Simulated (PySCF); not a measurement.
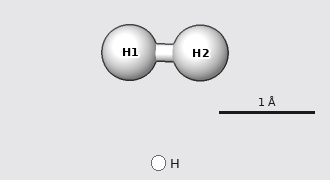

The structure as given in the input (ball-and-stick view, seen on its broad side; atoms are numbered from 1 in the order of the input).

**H$_{2}$: a changed input and its effect**

System: H$_{2}$.
Method of the first run: RKS PBE-D4/def2-TZVPP, density fitting (PySCF 2.14.0).

The geometry comes from this level: PBE0-D4/def2-TZVP. Text and figures count atoms from 1; the logs count them from 0 in places.

The input, the first run:
```python
import json, numpy as np
from pyscf import gto, scf, dft, mp, cc
EV, BOHR = 27.211386245988, 0.529177210903
mol = gto.M(atom="""
H 3.126992 0.244477 0.579308
H 2.701820 0.838550 0.729976
""", basis="def2-tzvpp", charge=0, spin=0, max_memory=8670, verbose=0)
def mean_field(mol, dm=None):
    mf = dft.RKS(mol, xc="pbe").density_fit()
    mf.conv_tol = 1e-9; mf.grids.level = 4
    mf.kernel(dm0=dm)
    if not mf.converged: mf = mf.newton().run(mf.mo_coeff, mf.mo_occ)
    assert mf.converged
    return mf
def d4(mol):
    from pyscf.dispersion.dftd4 import DFTD4Dispersion
    real = gto.M(atom=[(mol.atom_pure_symbol(i), mol.atom_coord(i)) for i in range(2)], unit='B', charge=mol.charge, spin=None, basis='def2-svp', verbose=0)
    r = DFTD4Dispersion(real, xc="pbe", atm=True).get_dispersion(grad=True); return r["energy"], r["gradient"]
def energy_and_gradient(mol, dm=None):
    mf = mean_field(mol, dm); e, g = d4(mol)
    return mf, (mf.e_tot + e) * EV, (mf.nuc_grad_method().kernel()[:2] + g) * EV / BOHR
out = {}
mf = mean_field(mol); e = d4(mol)[0]
out.update(energy=(mf.e_tot + e) * EV, converged=True, dispersion=e * EV)
out['s2'] = mf.spin_square()[0]; out['nelec'] = mol.nelec
print(f"Total energy {out['energy']:.6f} eV, <S^2> {out['s2']:.4f}")
json.dump(out, open("out.json", "w"), default=float)
```

Command:
```bash
OMP_NUM_THREADS=4 python run.py
```

Hardware: 4 threads of Arm Neoverse V1, 23 GiB of memory available, shared host.

Output (the first run):
```
Total energy -31.737577 eV, <S^2> 0.0000
```

For the second run the input was changed thus:
```diff
-    mf = dft.RKS(mol, xc="pbe").density_fit()
+    mf = dft.RKS(mol, xc="pbe0").density_fit()
-    r = DFTD4Dispersion(real, xc="pbe", atm=True).get_dispersion(grad=True); return r["energy"], r["gradient"]
+    r = DFTD4Dispersion(real, xc="pbe0", atm=True).get_dispersion(grad=True); return r["energy"], r["gradient"]
```

What does this change do to the results?

The total energies belong to different models, so their difference says nothing on which is more stable or more accurate. The functional changes from PBE to PBE0.

Output (the second run):
```
Total energy -31.798207 eV, <S^2> 0.0000
```

The two runs side by side:

| quantity | the first run | the second run |
| --- | --- | --- |
| outcome | converged | converged |
| total energy (hartree) | −1.166334 | −1.168563 |
| basis functions | 28 | 28 |
| wall time (shared host) | 0.8 s | 0.8 s |
